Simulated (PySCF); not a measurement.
## Ge₂NH₇Se: one change and its effect

System: Ge₂NH₇Se, SMILES [NH2][GeH2][Se][GeH3].
Method of run A: TDDFT PBE0/6-31G*, vertical, gas phase, core orbitals frozen in the response (PySCF 2.14.0).

The geometry comes from this level: PBE0-D3(BJ)/def2-SVP. Text and figures count atoms from 1; the logs count them from 0 in places.

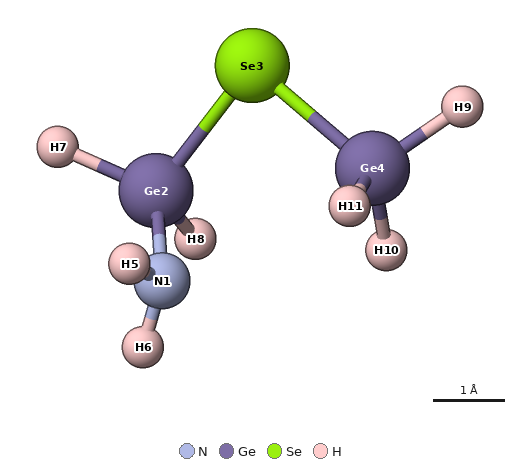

Fig. 1: The structure (ball-and-stick view, seen at a tilt; atoms are numbered from 1 in the order of the input). Sticks mark near contacts. Bond lengths as drawn: Ge–H 1.54 to 1.55 Å, Ge–N 1.83 Å, Ge–Se 2.35 to 2.37 Å and H–N 1.02 Å.

**The input, run A**
```
{"job": {"kind": "uv", "xc": "PBE0", "basis": "6-31G*"}, "charge": 0, "multiplicity": 1}
N     -1.371194     0.345140     0.501566
Ge    -1.029329    -1.114980    -0.555493
Se     0.595023    -0.416172    -2.099007
Ge     1.837816     0.760491    -0.464865
H     -1.860553     1.110522     0.046096
H     -1.808724     0.143295     1.396673
H     -2.211933    -1.648315    -1.395157
H     -0.502633    -2.198193     0.403575
H      3.253713     0.883511    -1.060100
H      1.882483    -0.049833     0.840618
H      1.255676     2.160860    -0.223001
```

The first line tells a small driver script what to run in PySCF; the rest is the geometry in Å.

Launched with:
```bash
OMP_NUM_THREADS=1 python <driver script> task.json out
```

Hardware: 1 CPU thread, shared host.

**Output (run A)**
```
coarse grid: 44592 points
cycle   1  E = -6612.7539555090  dE = -1.928e+00  |g| = 6.398e-01  |ddm| = 3.149e+00
cycle   2  E = -6612.7050941762  dE =  4.886e-02  |g| = 8.175e-01  |ddm| = 1.230e+00
cycle   3  E = -6612.8186229145  dE = -1.135e-01  |g| = 8.213e-02  |ddm| = 7.426e-01
cycle   4  E = -6612.8197711814  dE = -1.148e-03  |g| = 2.653e-02  |ddm| = 8.852e-02
cycle   5  E = -6612.8198977163  dE = -1.265e-04  |g| = 8.113e-03  |ddm| = 2.887e-02
cycle   6  E = -6612.8199085634  dE = -1.085e-05  |g| = 1.390e-03  |ddm| = 9.315e-03
cycle   7  E = -6612.8199090697  dE = -5.063e-07  |g| = 3.332e-04  |ddm| = 2.522e-03
final grid: 87752 points
cycle   8  E = -6612.8197691156  dE = -2.328e-08  |g| = 4.410e-04  |ddm| = 1.539e-03
cycle   9  E = -6612.8197690812  dE =  3.443e-08  |g| = 5.985e-04  |ddm| = 1.485e-03
cycle  10  E = -6612.8197691706  dE = -8.946e-08  |g| = 4.701e-05  |ddm| = 8.014e-04
cycle  11  E = -6612.8197691710  dE = -3.138e-10  |g| = 9.442e-06  |ddm| = 4.105e-05
converged SCF energy = -6612.8197691710

Static polarisability (au): isotropic 83.525, principal 64.992 83.350 102.233

Singlet excitations
state   eV       nm        f      main configurations
  1   5.0938    243.4   0.00700   H->L 0.85, H->L+1 0.14
  2   5.3417    232.1   0.01225   H->L+1 0.84, H->L 0.14
  3   6.1161    202.7   0.00438   H-1->L 0.53, H->L+2 0.35
  4   6.1820    200.6   0.00913   H-1->L 0.39, H->L+2 0.38, H-1->L+1 0.18
  5   6.3428    195.5   0.03616   H-1->L+1 0.72, H->L+2 0.22
  6   6.6048    187.7   0.03111   H-1->L+2 0.91
  7   7.0383    176.2   0.05178   H-2->L 0.79, H-3->L 0.12
  8   7.2196    171.7   0.03203   H-2->L+1 0.73
  9   7.3967    167.6   0.04338   H->L+3 0.48, H-3->L 0.43
 10   7.4863    165.6   0.00044   H->L+4 0.88

Triplet excitations (Tamm-Dancoff, eV): 4.6718 4.9051 5.7876 5.8679
```

For run B the input was changed thus:
```diff
-"basis": "6-31G*"
+"basis": "def2-SVP"
```

What does this change do to the results?

The total energy of run B is 12.8 kcal/mol lower, which measures the change of settings and not a stability. The HOMO goes from −6.58 to −6.64 eV. The LUMO goes from −0.11 to 0.06 eV. The dipole moment goes from 2.63 to 2.48 D. The lowest excitation goes from 5.09 to 5.28 eV. The strongest computed line goes from 7.04 to 6.77 eV (the strongest in each run, whichever transition that is). The number of SCF iterations is the same. The basis functions go from 124 to 145.

**Output (run B)**
```
coarse grid: 44592 points
cycle   1  E = -6612.7756046099  dE = -1.979e+00  |g| = 6.316e-01  |ddm| = 3.266e+00
cycle   2  E = -6612.7273958764  dE =  4.821e-02  |g| = 8.029e-01  |ddm| = 1.217e+00
cycle   3  E = -6612.8389279716  dE = -1.115e-01  |g| = 8.091e-02  |ddm| = 7.388e-01
cycle   4  E = -6612.8401212607  dE = -1.193e-03  |g| = 2.624e-02  |ddm| = 8.872e-02
cycle   5  E = -6612.8402442771  dE = -1.230e-04  |g| = 7.240e-03  |ddm| = 2.778e-02
cycle   6  E = -6612.8402530759  dE = -8.799e-06  |g| = 1.582e-03  |ddm| = 9.257e-03
final grid: 87752 points
cycle   7  E = -6612.8401525167  dE =  4.393e-07  |g| = 2.137e-03  |ddm| = 5.282e-03
cycle   8  E = -6612.8401513487  dE =  1.168e-06  |g| = 3.083e-03  |ddm| = 6.714e-03
cycle   9  E = -6612.8401536770  dE = -2.328e-06  |g| = 2.328e-04  |ddm| = 3.800e-03
cycle  10  E = -6612.8401536872  dE = -1.020e-08  |g| = 3.435e-05  |ddm| = 2.278e-04
cycle  11  E = -6612.8401536875  dE = -2.610e-10  |g| = 7.355e-06  |ddm| = 3.391e-05
converged SCF energy = -6612.8401536875

Static polarisability (au): isotropic 86.529, principal 68.827 84.396 106.364

Singlet excitations
state   eV       nm        f      main configurations
  1   5.2758    235.0   0.00410   H->L 0.80, H->L+1 0.19
  2   5.4932    225.7   0.00738   H->L+1 0.80, H->L 0.18
  3   6.2550    198.2   0.00385   H->L+2 0.65, H-1->L 0.21, H-1->L+1 0.10
  4   6.3468    195.3   0.01125   H-1->L 0.69, H->L+2 0.19
  5   6.4963    190.9   0.02234   H-1->L+1 0.84, H->L+2 0.11
  6   6.7651    183.3   0.03424   H-1->L+2 0.87, H-1->L 0.08
  7   7.1079    174.4   0.00479   H->L+4 0.61, H-2->L 0.21, H-2->L+1 0.09
  8   7.2156    171.8   0.00998   H->L+3 0.86, H->L+4 0.11
  9   7.2648    170.7   0.03203   H-2->L 0.58, H-3->L 0.09, H-2->L+1 0.09
 10   7.3904    167.8   0.00802   H-2->L+1 0.52, H-3->L 0.25

Triplet excitations (Tamm-Dancoff, eV): 4.8162 5.0334 5.9435 6.0025
```

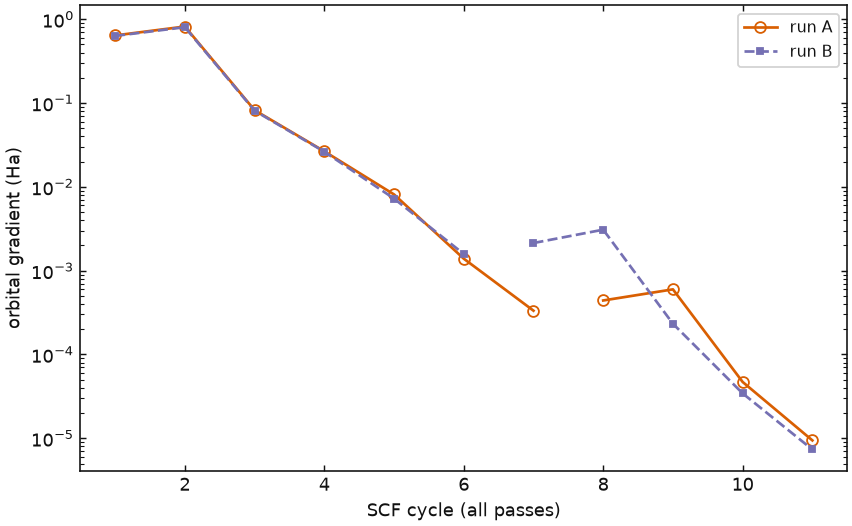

Fig. 2: Convergence of the two runs: orbital gradient against the SCF cycle. A break in a curve parts two SCF passes (coarse and final grid). Run A takes 11 cycles in all, and run B takes 11.

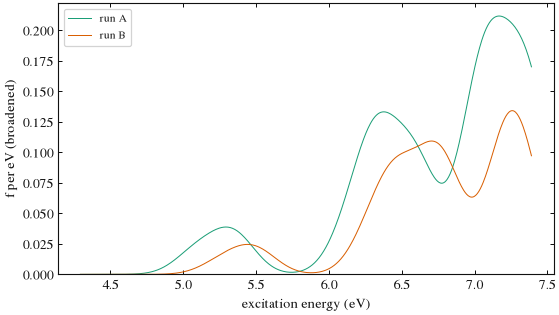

Fig. 3: Absorption of the two runs from their computed states, each broadened by a Gaussian of 0.35 eV full width; the range ends where the shorter list of states ends.

**The two runs side by side**

```tsv
quantity	run A	run B
outcome	converged	converged
total energy (hartree)	−6612.819769	−6612.840154
HOMO (eV)	−6.58	−6.64
LUMO (eV)	−0.11	0.06
dipole moment (D)	2.63	2.48
lowest excitation (eV)	5.09	5.28
SCF iterations	11	11
strongest computed line (eV)	7.04	6.77
basis functions	124	145
wall time (shared host)	30 s	38 s
```

For both runs: Spin–orbit coupling is left out, which matters for the heavy atoms.

Hardware for the timed runs behind this: one thread of Arm Neoverse N1. The machines were shared with other jobs.
